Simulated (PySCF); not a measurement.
## Electronic structure of C$_{2}$H$_{5}$SSi (SMILES CC([SiH2])=S) (doublet) in real space

The calculation's input:

```
{"job": {"kind": "epr", "basis": "pcH-1"}, "charge": 0, "multiplicity": 2}
C     -1.312015    -0.079299     0.025801
C      0.049372     0.538187    -0.093874
Si     1.593157    -0.401731     0.024600
S      0.198089     2.201025    -0.318166
H     -1.564906    -0.234934     1.076430
H     -1.358833    -1.044497    -0.477313
H     -2.057129     0.588168    -0.402081
H      2.863811     0.284564    -0.073860
H      1.602015    -1.845489     0.213284
```

Launched as:

```sh
OMP_NUM_THREADS=1 python probes_run.py task.json out
```

Geometry: GFN2-xTB.

These are results of UKS B3LYP, pcH-1 on C H S Si, non-relativistic, mean-field spin-orbit, GIAO (PySCF 2.14.0, density-fitted response routines), not measurements.

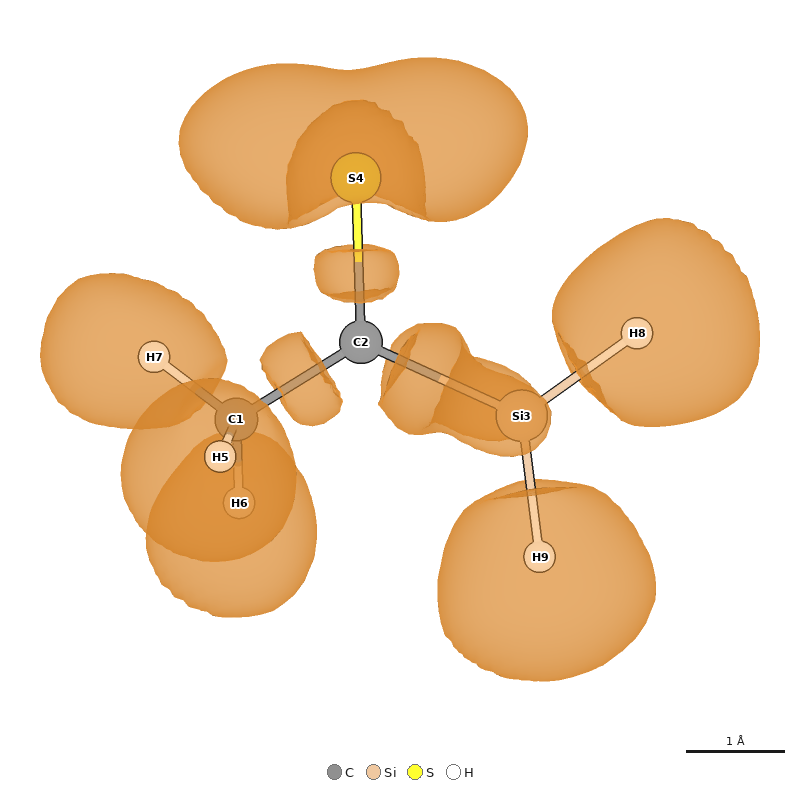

Figure 1. Isosurface of the electron localisation function at 0.75 (orange), seen across its widest extent. Core shells and regions of very low density are left out.

What do the ELF domains correspond to?

Answer. At this value the surface marks out one region between bonded C–C atoms (shared pairs), one region between bonded C–S atoms (shared pairs), one region between bonded C–Si atoms (shared pairs), five regions around hydrogen nuclei and one ring or bowl of non-bonding electrons around S.


C–C (1.50 Å): the ELF peaks at about 0.95 between the atoms (localised, covalent bonding). C–S (1.68 Å): the ELF peaks at about 0.90 between the atoms; a covalent bond.

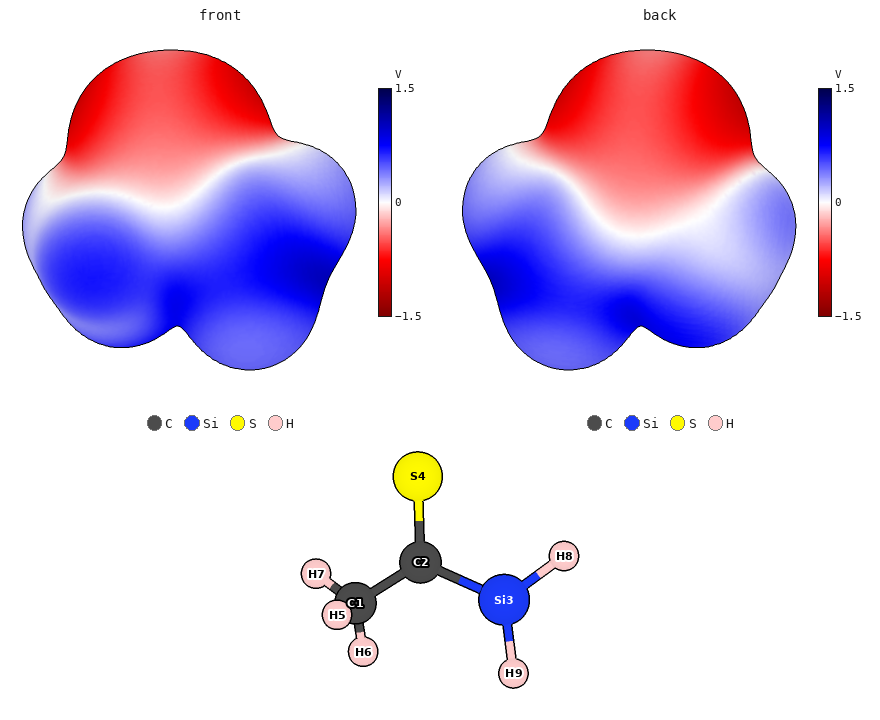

Figure 2. The electrostatic potential painted on the density surface at 0.001 e/bohr³, seen from the front and from behind; red is negative and blue positive. The bare structure is drawn below in the same view.

Which sites attract a positive test charge, and which a negative one?

Answer. A positive charge is drawn to the negative regions and a negative charge to the positive ones. The most negative region (about −1.0 V) lies over S4, the most positive (about +1.0 V) over Si3.

The PySCF run behind this (9 atoms in its input) took 18 s of wall time on one thread of Arm Neoverse V1, with a peak memory of 0.64 GiB. The host was shared with other jobs, which can slow a run.
